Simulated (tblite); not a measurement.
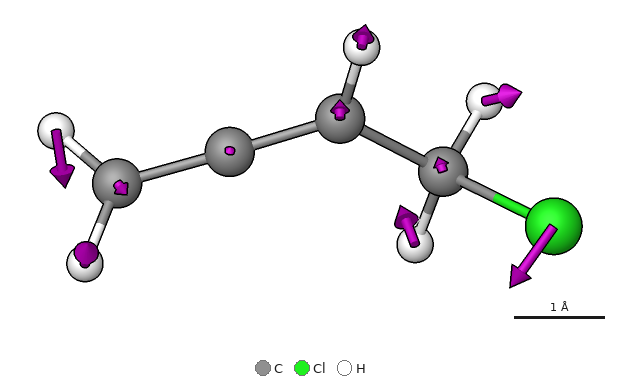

This is a relaxation of C₄H₅Cl. The starting structure is drawn; purple arrows show the displacements, 3 times their true length. The two geometries are superimposed by the best rigid fit.

Style: ball-and-stick. Shown at a tilt.

These are results of GFN2-xTB geometry optimisation, gas phase in tblite 0.8.0, not measurements. 

Q: Describe the change and its energy.

A: Over 62 geometry steps the energy falls by 7.49 kJ/mol. The Cl atom moves most after the best rigid fit: 0.29 Å. By element the largest moves are Cl 0.29 Å, H 0.24 Å, C 0.08 Å. Among the contacts that change: C–Cl 1.780 → 1.804 Å, C–C 1.510 → 1.490 Å, C–C 1.307 → 1.292 Å, C–H 1.078 → 1.089 Å. Bond angles that change, for instance: H–C–H 119.5° → 116.5°, C–C–H 109.2° → 111.6°, Cl–C–H 108.0° → 105.8°.

Timing: the GFN2-xTB geometry optimisation behind this (10 atoms in its input) needed 0.19 s on one thread of Arm Neoverse V2, with a peak memory of 0.18 GiB. The host was shared with other jobs.
